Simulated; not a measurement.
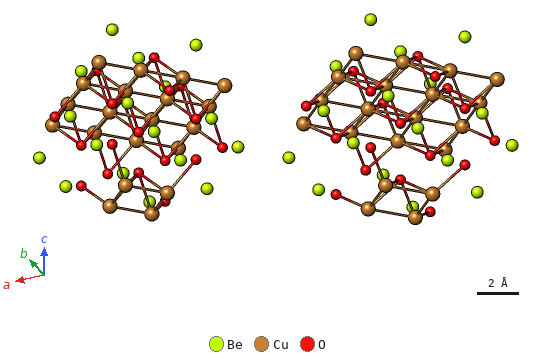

Two geometries of crystalline BeCu₂O₂ (built on the BaCu2S2-139 type type), drawn at one scale. One is the start of a relaxation, the other its converged end. A ball-and-stick model of the atoms within 5.8 Å of the atom that moves most (axes of the conventional cell (2 times the calculation's cell)), seen from a free direction. Lengths and directions refer to the drawn axes.

The calculation used DFT, PBEsol, plane waves, PAW. (plane-wave cutoff 420 eV; k-point mesh 8 × 8 × 8; occupations fermi dirac; smearing width 0.03 eV; no spin polarisation; cell and atoms relaxed; force threshold 0.01 eV/Å; at most 120 steps)

**Which geometry has the lower energy?**

The left one is the relaxed one. The energy falls by 243 meV per atom in 10 accepted moves (13 points after the start). Largest force component: 0.12 eV/Å at the start, 0.00026 eV/Å at the end. Pressure: −13.64 GPa at the start and −0.01 GPa at the end. The line search rejected the trial step at point 7 of the run, counted from 0. At 2 points the geometry stayed and the basis and grid were re-selected for the new cell (energy shift of 3.7 meV per atom at most each time). The largest moves relative to the cell, 0.36 Å, are those of O atoms. Cu and Be stay in place. The drawn cell changes as follows: a = b 3.487 → 3.102 Å (−11.0 %), c 11.304 → 10.676 Å (−5.6 %); the volume changes by −25.3 %. Near-neighbour distances that change, for instance: Cu–Cu 2.465 → 2.193 Å, Cu–O 2.135 → 2.171 Å. Bond angles that change, for instance: Cu–O–Cu 109.5° → 91.2°, Cu–O–Cu 70.5° → 60.7°. The space group stays I4/mmm (No. 139). Cost: 41 s on 2 threads of Arm Neoverse V2, with other jobs on the host, peak memory 0.41 GiB.
